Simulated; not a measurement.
# Geometry relaxation of MgWO4 (part 1 of 2)

The run: geometry relaxation of MgWO4 (I4₁/amd, 12 atoms in the cell). Method and program: DFT PBE, scalar-relativistic, plane waves, PAW, no spin polarisation.

The structure was made by swapping elements on the sites of another compound; it need not be a known phase. It belongs to a series of runs on one base structure; here: zircon type (I4_1/amd, No. 141). Figures and captions count atoms from 1; the log counts them from 0 in places.

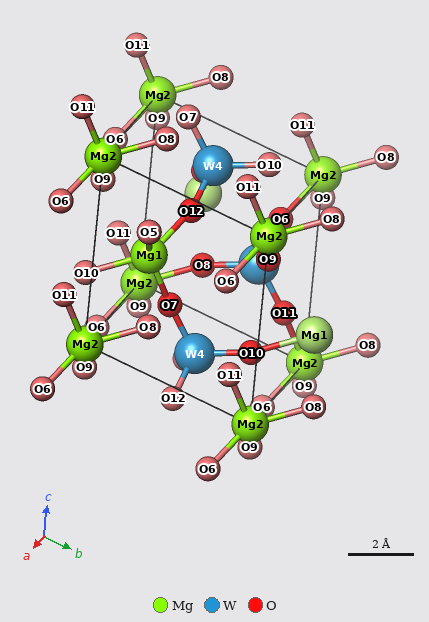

Fig. 1: The starting structure (ball-and-stick view of the cell of the calculation, seen slightly off an axis; neighbours outside the cell are drawn fainter; atoms are numbered from 1 in the order of the input). An atom can appear more than once, as a periodic image.

Key numbers:

| quantity | value |
| --- | --- |
| outcome | converged |
| space group (tolerance 0.01 Å) | I4₁/amd (141) |
| electrons treated | 96 |
| free energy | −29165.0887 eV |
| Fermi energy | 7.814 eV |
| gap on the k-point mesh | 4.50 eV |
| pressure | −0.02 GPa |
| final volume | 158.00 Å³ |
| largest force (length of the vector) at the end | 0.007 eV/Å |
| final cell | a = 5.900 Å, b = 5.900 Å, c = 5.900 Å, α = 110.12°, β = 110.12°, γ = 108.18° |
| hardware | 1 thread of Arm Neoverse V1, 24 GiB of memory available, shared host |
| wall time | 2.3 min |
| peak memory | 0.53 GiB |

Notes:

Spin–orbit coupling is left out, which matters for W.

Input file:
```yaml
crystal:
  lattice:
    - [-3.3871862114, 3.3871862114, 3.433636623]
    - [3.3871862114, -3.3871862114, 3.433636623]
    - [3.3871862114, 3.3871862114, -3.433636623]
  atoms:
    - { symbol: Mg, position: [0.75, 0.25, 0.5] }
    - { symbol: Mg, position: [0.0, 0.0, 0.0] }
    - { symbol: W, position: [0.25, 0.75, 0.5] }
    - { symbol: W, position: [0.5, 0.5, 0.0] }
    - { symbol: O, position: [0.1325567488, 0.3451926403, 0.7873641085] }
    - { symbol: O, position: [0.0951926403, 0.8078285318, 0.7126358915] }
    - { symbol: O, position: [0.5578285318, 0.3451926403, 0.2126358915] }
    - { symbol: O, position: [0.0951926403, 0.3825567488, 0.2873641085] }
    - { symbol: O, position: [0.6174432512, 0.9048073597, 0.7126358915] }
    - { symbol: O, position: [0.6548073597, 0.8674432512, 0.2126358915] }
    - { symbol: O, position: [0.1921714682, 0.9048073597, 0.2873641085] }
    - { symbol: O, position: [0.6548073597, 0.4421714682, 0.7873641085] }
basis:
  ecutwfc: 420
kpoints:
  mp_grid: { grid: [6, 6, 6] }
hamiltonian:
  xc: pbe
scf:
  occupations: { method: gaussian, width: 0.02 }
output:
  forces: true
  stress: true
  eigenvalues: true
relax:
  adjacent_minimum: "off"
  f_tol: 0.01
  max_steps: 80
  cell: { stress_tol: 0.05 }
```

Launched with:
```bash
dft run input.yaml --threads 1 --pin off --max-ram 2560MiB --backend cpu --events-out ev --progress --plain --runs-dir out
```

The program's output:
```
Engine: dft, aarch64-unknown-linux-gnu
Pseudopotentials: kind: paw
Pseudopotential: Mg, paw, valence charge 10, recommended cutoff 420 eV (normal), Mg.paw
Pseudopotential: W, paw, valence charge 14, recommended cutoff 420 eV (normal), W.paw
Pseudopotential: O, paw, valence charge 6, recommended cutoff 420 eV (normal), O.paw
Functional definition: PBE
  parameter kappa = 0.804
  parameter beta = 0.06672455060314922
  exchange = pbe_x(kappa = kappa, mu = beta*pi^2/3)
  correlation = pbe_c(beta = beta)
Crystal: 12 atoms, lattice volume = 157.577 Å³
Basis set: ecut = 420 eV, 3071 PW (Γ), exchange–correlation on 80×80×80 points (8 copies of the dense FFT grid, shifted against one another)
Bands: 60, of which v1, the nominal top of the filled ones, is band 48 counted from 1 (47 counted from 0)
Symmetry: 16 space group operations
Space group: I41/amd (ITA 141), of the structure as read, at distance tolerance 5.4e-5 Å
k-points: 30 of 216
Non-local potential: Mg, projectors of the file, l = 0: 3, l = 1: 2, l = 2: 1
Non-local potential: W, projectors of the file, l = 0: 3, l = 1: 2, l = 2: 2, l = 3: 1
Non-local potential: O, projectors of the file, l = 0: 2, l = 1: 2, l = 2: 1
PAW form: soft (Blöchl's): semilocal exchange-correlation on the pseudo side does not see the compensation charge
PAW one-centre angular grid: Mg, 110 points (default); XC on 64 Gauss nodes
PAW one-centre angular grid: W, 590 points (default); XC on 64 Gauss nodes
PAW one-centre angular grid: O, 110 points (default); XC on 64 Gauss nodes
Initial density: superposition of atomic densities (neutral atoms: chi_scale 0, normalization atom), corrected by the library's trained network
Initial wavefunctions: pseudopotential atomic-orbital guess
Functional: x = pbe(κ = 0.804, μ = 0.2195149727645171), c = pbe(β = 0.06672455060314922)
SCF iter   1: F=—  HF=-29165.087587 eV  |F-HF|=—  |Δ(HF+E_count)|=         —  Δρ=2.40e-3  dr2=1.43e-2  ethr=1.77e-3  ⟨swp⟩=6.2  Hψ=6881  notcnv=0  defer=2
preconditioner: auto → Resta (q_TF=auto, 2.512 Å⁻¹)  ε∞=4.9  [insulator: Δε(μ)=4.449 eV  Ē_g=11.923 eV  σ=0.020 eV  W_gap=1.00  n_scr=42 (ndim 8)  ℏωp=23.7 eV  f_vac=0.032  D(μ)=0.00/eV (n_scr^D=0)  ε∞_Penn≈4.9]
SCF iter   2: F=—  HF=-29165.086987 eV  |F-HF|=—  |Δ(HF+E_count)|=   6.00e-4  Δρ=1.27e-3  dr2=1.79e-3  ethr=1.49e-5  ⟨swp⟩=2.3  Hψ=3307  notcnv=0  defer=126
SCF iter   3: F=—  HF=-29165.087147 eV  |F-HF|=—  |Δ(HF+E_count)|=   1.60e-4  Δρ=5.78e-4  dr2=6.07e-4  ethr=1.86e-6  ⟨swp⟩=2.0  Hψ=2436  notcnv=0  defer=126
SCF iter   4: F=—  HF=-29165.087318 eV  |F-HF|=—  |Δ(HF+E_count)|=   1.72e-4  Δρ=1.51e-4  dr2=5.13e-5  ethr=6.32e-7  ⟨swp⟩=2.0  Hψ=2257  notcnv=0  defer=126
SCF iter   5: F=—  HF=-29165.087357 eV  |F-HF|=—  |Δ(HF+E_count)|=   3.89e-5  Δρ=3.90e-5  dr2=3.18e-6  ethr=5.34e-8  ⟨swp⟩=2.0  Hψ=2394  notcnv=0  defer=126
SCF iter   6: F=-29165.087359 eV  HF=-29165.087359 eV  |F-HF|=9.32e-8  |Δ(HF+E_count)|=   1.91e-6  Δρ=7.10e-6  dr2=9.47e-8  ethr=1.04e-10  ⟨swp⟩=9.0  Hψ=8883  notcnv=0
SCF 1 converged in 6 iterations: F = -29165.087359 eV  dr2 = 9.47e-8
  greatest PAW one-centre occupation: 1.000 electrons in one spin orbital (limit 2), on the Mg atom at site 1 (counted from 0), in its partial waves of l = 0
relax step   1: F+E_penalty+E_count = -29165.08735921 eV  Δ(F+E_penalty+E_count) = +0.000e0 eV  max|allowed force component| = 6.478e-3 eV/Å  Δτ_max = 0.0000 Å  P = -0.009 GPa  Ω = 157.577 Å³  (6 SCF iters, dr2 threshold 1.00e-7 eV, accepted)
Crystal: 12 atoms, lattice volume = 157.784 Å³
Basis set: ecut = 420 eV, 3067 PW (Γ), exchange–correlation on 80×80×80 points (8 copies of the dense FFT grid, shifted against one another)
Initial density: handed on by an earlier stage of this run
Initial wavefunctions: those handed on with the density
iter 1 solved again at ethr=1.22e-7 eV; its pass at ethr=3.10e-3 eV (dr2=1.17e-4 eV) is discarded
SCF iter   1: F=—  HF=-29165.087019 eV  |F-HF|=—  |Δ(HF+E_count)|=         —  Δρ=2.71e-4  dr2=9.29e-5  ethr=1.22e-7  ⟨swp⟩=3.1  Hψ=8226  notcnv=0
preconditioner: auto → Resta (q_TF=auto, 2.511 Å⁻¹)  ε∞=4.9  [insulator: Δε(μ)=4.490 eV  Ē_g=11.942 eV  σ=0.020 eV  W_gap=1.00  n_scr=42 (ndim 8)  ℏωp=23.6 eV  f_vac=0.034  D(μ)=0.00/eV (n_scr^D=0)  ε∞_Penn≈4.9]
SCF iter   2: F=—  HF=-29165.087051 eV  |F-HF|=—  |Δ(HF+E_count)|=   3.22e-5  Δρ=1.58e-4  dr2=2.50e-5  ethr=9.68e-8  ⟨swp⟩=1.0  Hψ=1800  notcnv=0
SCF iter   3: F=—  HF=-29165.087058 eV  |F-HF|=—  |Δ(HF+E_count)|=   7.01e-6  Δρ=9.05e-5  dr2=1.47e-5  ethr=2.61e-8  ⟨swp⟩=2.0  Hψ=2669  notcnv=0
SCF iter   4: F=—  HF=-29165.087057 eV  |F-HF|=—  |Δ(HF+E_count)|=   1.10e-6  Δρ=1.64e-5  dr2=3.42e-7  ethr=1.54e-8  ⟨swp⟩=2.8  Hψ=2688  notcnv=0
SCF iter   5: F=-29165.087057 eV  HF=-29165.087057 eV  |F-HF|=1.90e-8  |Δ(HF+E_count)|=   1.78e-7  Δρ=4.39e-6  dr2=2.12e-8  ethr=8.84e-11  ⟨swp⟩=5.4  Hψ=6166  notcnv=0
SCF 2 converged in 5 iterations: F = -29165.087057 eV  dr2 = 2.12e-8
relax step   2: F+E_penalty+E_count = -29165.08705724 eV  Δ(F+E_penalty+E_count) = +3.020e-4 eV  max|allowed force component| = 1.476e-2 eV/Å  Δτ_max = 0.0017 Å  P = -0.033 GPa  Ω = 157.784 Å³  energy of the carried Pulay correction = -7.696e-4 eV  (5 SCF iters, dr2 threshold 8.49e-8 eV, accepted)
Crystal: 12 atoms, lattice volume = 157.807 Å³
iter 1 solved again at ethr=6.96e-8 eV; its pass at ethr=3.10e-3 eV (dr2=6.68e-5 eV) is discarded
SCF iter   1: F=—  HF=-29165.087201 eV  |F-HF|=—  |Δ(HF+E_count)|=         —  Δρ=2.28e-4  dr2=7.35e-5  ethr=6.96e-8  ⟨swp⟩=3.0  Hψ=7496  notcnv=0
preconditioner: auto → Resta (q_TF=auto, 2.511 Å⁻¹)  ε∞=4.9  [insulator: Δε(μ)=4.496 eV  Ē_g=11.944 eV  σ=0.020 eV  W_gap=1.00  n_scr=42 (ndim 8)  ℏωp=23.6 eV  f_vac=0.033  D(μ)=0.00/eV (n_scr^D=0)  ε∞_Penn≈4.9]
SCF iter   2: F=—  HF=-29165.087226 eV  |F-HF|=—  |Δ(HF+E_count)|=   2.52e-5  Δρ=1.30e-4  dr2=2.39e-5  ethr=6.96e-8  ⟨swp⟩=2.4  Hψ=2676  notcnv=0
SCF iter   3: F=—  HF=-29165.087231 eV  |F-HF|=—  |Δ(HF+E_count)|=   4.36e-6  Δρ=8.96e-5  dr2=1.31e-5  ethr=2.49e-8  ⟨swp⟩=2.0  Hψ=2566  notcnv=0
SCF iter   4: F=—  HF=-29165.087228 eV  |F-HF|=—  |Δ(HF+E_count)|=   2.52e-6  Δρ=1.64e-5  dr2=2.79e-7  ethr=1.37e-8  ⟨swp⟩=2.0  Hψ=2333  notcnv=0
SCF iter   5: F=-29165.087228 eV  HF=-29165.087228 eV  |F-HF|=1.02e-8  |Δ(HF+E_count)|=   1.84e-7  Δρ=2.79e-6  dr2=9.44e-9  ethr=1.42e-11  ⟨swp⟩=4.0  Hψ=7413  notcnv=0
SCF 3 converged in 5 iterations: F = -29165.087228 eV  dr2 = 9.44e-9
relax step   3: F+E_penalty+E_count = -29165.08722833 eV  Δ(F+E_penalty+E_count) = -1.711e-4 eV  max|allowed force component| = 1.113e-2 eV/Å  Δτ_max = 0.0025 Å  P = -0.002 GPa  Ω = 157.807 Å³  energy of the carried Pulay correction = -8.622e-4 eV  (5 SCF iters, dr2 threshold 1.36e-8 eV, accepted)
Crystal: 12 atoms, lattice volume = 158.017 Å³
Basis set: ecut = 420 eV, 3075 PW (Γ), exchange–correlation on 80×80×80 points (8 copies of the dense FFT grid, shifted against one another)
iter 1 solved again at ethr=2.53e-7 eV; its pass at ethr=3.10e-3 eV (dr2=2.42e-4 eV) is discarded
SCF iter   1: F=—  HF=-29165.086648 eV  |F-HF|=—  |Δ(HF+E_count)|=         —  Δρ=3.94e-4  dr2=2.76e-4  ethr=2.53e-7  ⟨swp⟩=2.0  Hψ=7401  notcnv=0
preconditioner: auto → Resta (q_TF=auto, 2.511 Å⁻¹)  ε∞=4.9  [insulator: Δε(μ)=4.501 eV  Ē_g=11.940 eV  σ=0.020 eV  W_gap=1.00  n_scr=42 (ndim 8)  ℏωp=23.6 eV  f_vac=0.034  D(μ)=0.00/eV (n_scr^D=0)  ε∞_Penn≈4.9]
SCF iter   2: F=—  HF=-29165.086597 eV  |F-HF|=—  |Δ(HF+E_count)|=   5.08e-5  Δρ=2.30e-4  dr2=9.05e-5  ethr=2.53e-7  ⟨swp⟩=1.0  Hψ=1800  notcnv=0
SCF iter   3: F=—  HF=-29165.086628 eV  |F-HF|=—  |Δ(HF+E_count)|=   3.03e-5  Δρ=1.29e-4  dr2=3.03e-5  ethr=9.42e-8  ⟨swp⟩=2.0  Hψ=2565  notcnv=0
SCF iter   4: F=—  HF=-29165.086623 eV  |F-HF|=—  |Δ(HF+E_count)|=   4.36e-6  Δρ=2.73e-5  dr2=1.10e-6  ethr=3.15e-8  ⟨swp⟩=2.0  Hψ=2403  notcnv=0
SCF iter   5: F=—  HF=-29165.086624 eV  |F-HF|=—  |Δ(HF+E_count)|=   8.80e-7  Δρ=8.94e-6  dr2=1.09e-7  ethr=1.14e-9  ⟨swp⟩=2.0  Hψ=2663  notcnv=0
SCF iter   6: F=-29165.086624 eV  HF=-29165.086624 eV  |F-HF|=3.59e-9  |Δ(HF+E_count)|=   8.20e-8  Δρ=1.59e-6  dr2=4.75e-9  ethr=8.06e-12  ⟨swp⟩=3.2  Hψ=7025  notcnv=0
SCF 4 converged in 6 iterations: F = -29165.086624 eV  dr2 = 4.75e-9
relax step   4: F+E_penalty+E_count = -29165.08662429 eV  Δ(F+E_penalty+E_count) = +6.040e-4 eV  max|allowed force component| = 5.339e-3 eV/Å  Δτ_max = 0.0053 Å  P = -0.053 GPa  Ω = 158.017 Å³  energy of the carried Pulay correction = -1.641e-3 eV  (6 SCF iters, dr2 threshold 7.74e-9 eV, accepted)
Crystal: 12 atoms, lattice volume = 157.892 Å³
iter 1 solved again at ethr=3.81e-8 eV; its pass at ethr=3.10e-3 eV (dr2=3.65e-5 eV) is discarded
SCF iter   1: F=—  HF=-29165.087072 eV  |F-HF|=—  |Δ(HF+E_count)|=         —  Δρ=1.19e-4  dr2=3.38e-5  ethr=3.81e-8  ⟨swp⟩=2.7  Hψ=6732  notcnv=0
preconditioner: auto → Resta (q_TF=auto, 2.511 Å⁻¹)  ε∞=4.9  [insulator: Δε(μ)=4.503 eV  Ē_g=11.944 eV  σ=0.020 eV  W_gap=1.00  n_scr=42 (ndim 8)  ℏωp=23.6 eV  f_vac=0.034  D(μ)=0.00/eV (n_scr^D=0)  ε∞_Penn≈4.9]
SCF iter   2: F=—  HF=-29165.087111 eV  |F-HF|=—  |Δ(HF+E_count)|=   3.90e-5  Δρ=6.03e-5  dr2=5.04e-6  ethr=3.53e-8  ⟨swp⟩=2.0  Hψ=2509  notcnv=0
SCF iter   3: F=—  HF=-29165.087111 eV  |F-HF|=—  |Δ(HF+E_count)|=   7.43e-7  Δρ=2.74e-5  dr2=1.95e-6  ethr=5.25e-9  ⟨swp⟩=2.2  Hψ=2420  notcnv=0
SCF iter   4: F=—  HF=-29165.087110 eV  |F-HF|=—  |Δ(HF+E_count)|=   3.90e-7  Δρ=1.25e-5  dr2=4.52e-7  ethr=2.03e-9  ⟨swp⟩=1.2  Hψ=2008  notcnv=0
SCF iter   5: F=—  HF=-29165.087110 eV  |F-HF|=—  |Δ(HF+E_count)|=   1.20e-7  Δρ=2.65e-6  dr2=2.43e-8  ethr=4.70e-10  ⟨swp⟩=2.2  Hψ=3020  notcnv=0
SCF iter   6: F=-29165.087110 eV  HF=-29165.087110 eV  |F-HF|=1.20e-10  |Δ(HF+E_count)|=   2.34e-9  Δρ=4.14e-7  dr2=5.17e-10  ethr=8.45e-12  ⟨swp⟩=5.0  Hψ=6127  notcnv=0
SCF 5 converged in 6 iterations: F = -29165.087110 eV  dr2 = 5.17e-10
relax step   5: F+E_penalty+E_count = -29165.08711016 eV  Δ(F+E_penalty+E_count) = -4.859e-4 eV  max|allowed force component| = 3.323e-3 eV/Å  Δτ_max = 0.0004 Å  P = +0.021 GPa  Ω = 157.892 Å³  energy of the carried Pulay correction = -1.182e-3 eV  (6 SCF iters, dr2 threshold 8.11e-9 eV, accepted)
Initial wavefunctions: pseudopotential atomic-orbital guess (no wavefunctions were taken with the density)
iter 1 solved again at ethr=9.74e-8 eV; its pass at ethr=3.10e-3 eV (dr2=9.35e-5 eV) is discarded
SCF iter   1: F=—  HF=-29165.088289 eV  |F-HF|=—  |Δ(HF+E_count)|=         —  Δρ=9.47e-5  dr2=6.89e-7  ethr=9.74e-8  ⟨swp⟩=3.8  Hψ=11929  notcnv=0
preconditioner: auto → Resta (q_TF=auto, 2.511 Å⁻¹)  ε∞=4.9  [insulator: Δε(μ)=4.502 eV  Ē_g=11.943 eV  σ=0.020 eV  W_gap=1.00  n_scr=42 (ndim 8)  ℏωp=23.6 eV  f_vac=0.034  D(μ)=0.00/eV (n_scr^D=0)  ε∞_Penn≈4.9]
SCF iter   2: F=—  HF=-29165.088476 eV  |F-HF|=—  |Δ(HF+E_count)|=   1.88e-4  Δρ=4.80e-5  dr2=1.85e-7  ethr=7.18e-10  ⟨swp⟩=2.0  Hψ=2939  notcnv=0
SCF iter   3: F=—  HF=-29165.088525 eV  |F-HF|=—  |Δ(HF+E_count)|=   4.90e-5  Δρ=8.81e-6  dr2=8.39e-8  ethr=1.92e-10  ⟨swp⟩=2.0  Hψ=2758  notcnv=0
SCF iter   4: F=—  HF=-29165.088526 eV  |F-HF|=—  |Δ(HF+E_count)|=   5.16e-7  Δρ=9.01e-7  dr2=3.46e-10  ethr=8.74e-11  ⟨swp⟩=2.0  Hψ=2415  notcnv=0
SCF iter   5: F=-29165.088526 eV  HF=-29165.088526 eV  |F-HF|=7.89e-10  |Δ(HF+E_count)|=  9.82e-10  Δρ=3.07e-7  dr2=4.63e-11  ethr=1.00e-12  ⟨swp⟩=5.2  Hψ=6723  notcnv=0
SCF 6 converged in 5 iterations: F = -29165.088526 eV  dr2 = 4.63e-11
relax step   6: F+E_penalty+E_count = -29165.08852585 eV  Δ(F+E_penalty+E_count) = -1.416e-3 eV  max|allowed force component| = 3.368e-3 eV/Å  Δτ_max = 0.0000 Å  P = +0.036 GPa  Ω = 157.892 Å³  stress off target by 8.49e-2 GPa  SCF on the basis re-selected at this cell (its energy is not comparable with the rows above)  (5 SCF iters)
basis re-selected at this cell: Δ(F+E_penalty+E_count) = -1.416e-3 eV, ΔP = +0.015 GPa vs the last step (what re-selecting the basis moved, of the pressure what is left beyond the Pulay correction that the steps carried, after the strain that the cell walked since its last selection, with what the two solves' SCF thresholds leave and, on support functions, any second-order correction that the steps lacked; it is no measure of the basis error at this ecutwfc). This SCF's stress stands 8.49e-2 GPa from its target on what of the cell is left free (relax.cell.stress_tol is 5.00e-2 GPa) and its largest allowed force component is 3.37e-3 eV/Å (relax.f_tol is 1.00e-2 eV/Å): not within both, so this SCF does not close the relaxation
Crystal: 12 atoms, lattice volume = 158.001 Å³
iter 1 solved again at ethr=3.85e-8 eV; its pass at ethr=3.10e-3 eV (dr2=3.69e-5 eV) is discarded
SCF iter   1: F=—  HF=-29165.088130 eV  |F-HF|=—  |Δ(HF+E_count)|=         —  Δρ=1.68e-4  dr2=3.51e-5  ethr=3.85e-8  ⟨swp⟩=3.4  Hψ=8135  notcnv=0
preconditioner: auto → Resta (q_TF=auto, 2.511 Å⁻¹)  ε∞=4.9  [insulator: Δε(μ)=4.502 eV  Ē_g=11.939 eV  σ=0.020 eV  W_gap=1.00  n_scr=42 (ndim 8)  ℏωp=23.6 eV  f_vac=0.034  D(μ)=0.00/eV (n_scr^D=0)  ε∞_Penn≈4.9]
SCF iter   2: F=—  HF=-29165.088172 eV  |F-HF|=—  |Δ(HF+E_count)|=   4.28e-5  Δρ=9.58e-5  dr2=1.21e-5  ethr=3.66e-8  ⟨swp⟩=1.1  Hψ=1862  notcnv=0
SCF iter   3: F=—  HF=-29165.088173 eV  |F-HF|=—  |Δ(HF+E_count)|=   4.46e-7  Δρ=4.97e-5  dr2=4.51e-6  ethr=1.26e-8  ⟨swp⟩=2.0  Hψ=2529  notcnv=0
SCF iter   4: F=—  HF=-29165.088172 eV  |F-HF|=—  |Δ(HF+E_count)|=   7.04e-7  Δρ=1.20e-5  dr2=1.71e-7  ethr=4.70e-9  ⟨swp⟩=2.0  Hψ=2417  notcnv=0
SCF iter   5: F=-29165.088172 eV  HF=-29165.088172 eV  |F-HF|=8.65e-9  |Δ(HF+E_count)|=   8.52e-8  Δρ=2.58e-6  dr2=9.94e-9  ethr=1.88e-11  ⟨swp⟩=3.4  Hψ=6944  notcnv=0
SCF 7 converged in 5 iterations: F = -29165.088172 eV  dr2 = 9.94e-9
relax step   7: F+E_penalty+E_count = -29165.08817215 eV  Δ(F+E_penalty+E_count) = +3.537e-4 eV  max|allowed force component| = 5.218e-3 eV/Å  Δτ_max = 0.0017 Å  P = -0.027 GPa  Ω = 158.001 Å³  energy of the carried Pulay correction = -4.051e-4 eV  (5 SCF iters, dr2 threshold 1.80e-8 eV, accepted)
iter 1 solved again at ethr=1.21e-7 eV; its pass at ethr=3.10e-3 eV (dr2=1.16e-4 eV) is discarded
SCF iter   1: F=—  HF=-29165.088556 eV  |F-HF|=—  |Δ(HF+E_count)|=         —  Δρ=4.56e-5  dr2=1.06e-7  ethr=1.21e-7  ⟨swp⟩=3.9  Hψ=11819  notcnv=0
SCF iter   2: F=—  HF=-29165.088643 eV  |F-HF|=—  |Δ(HF+E_count)|=   8.66e-5  Δρ=2.30e-5  dr2=3.05e-8  ethr=1.10e-10  ⟨swp⟩=3.0  Hψ=3594  notcnv=0
SCF iter   3: F=—  HF=-29165.088656 eV  |F-HF|=—  |Δ(HF+E_count)|=   1.27e-5  Δρ=4.55e-6  dr2=1.39e-8  ethr=3.18e-11  ⟨swp⟩=2.0  Hψ=3116  notcnv=0
SCF iter   4: F=—  HF=-29165.088656 eV  |F-HF|=—  |Δ(HF+E_count)|=   2.92e-7  Δρ=5.20e-7  dr2=5.52e-10  ethr=1.45e-11  ⟨swp⟩=2.0  Hψ=2425  notcnv=0
SCF iter   5: F=—  HF=-29165.088656 eV  |F-HF|=—  |Δ(HF+E_count)|=   1.15e-9  Δρ=3.58e-7  dr2=1.61e-10  ethr=1.00e-12  ⟨swp⟩=4.8  Hψ=5938  notcnv=0
SCF iter   6: F=-29165.088656 eV  HF=-29165.088656 eV  |F-HF|=1.09e-11  |Δ(HF+E_count)|=   1.98e-9  Δρ=6.52e-8  dr2=2.27e-12  ethr=1.00e-12  ⟨swp⟩=4.7  Hψ=5724  notcnv=0
SCF 8 converged in 6 iterations: F = -29165.088656 eV  dr2 = 2.27e-12
relax step   8: F+E_penalty+E_count = -29165.08865580 eV  Δ(F+E_penalty+E_count) = -4.836e-4 eV  max|allowed force component| = 5.197e-3 eV/Å  Δτ_max = 0.0000 Å  P = -0.025 GPa  Ω = 158.001 Å³  stress off target by 2.93e-2 GPa  SCF on the basis re-selected at this cell (its energy is not comparable with the rows above)  (6 SCF iters)
```

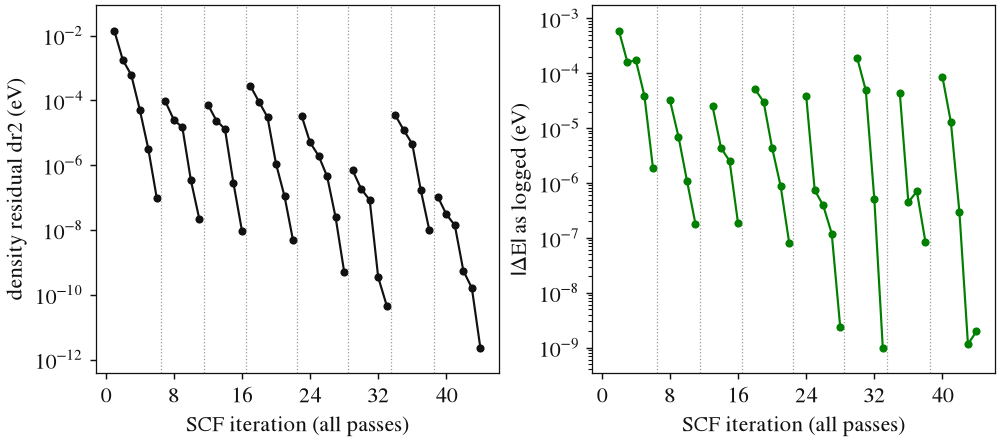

Fig. 2: Convergence of the self-consistent field: density residual dr2 and size of the energy change against the SCF iteration. The dotted lines part the SCF passes of the relaxation: geometry steps, rejected trials and re-solves on a re-selected basis. The 8 passes take 5 to 6 iterations each, 44 in all.

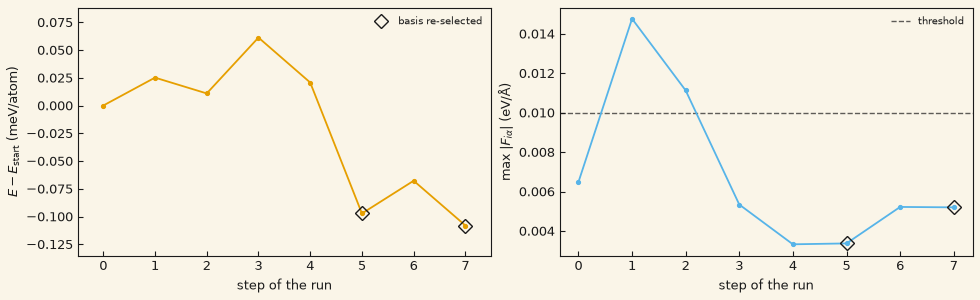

Fig. 3: Progress of the relaxation, step by step (the first geometry is step 0 here and step 1 in the log).
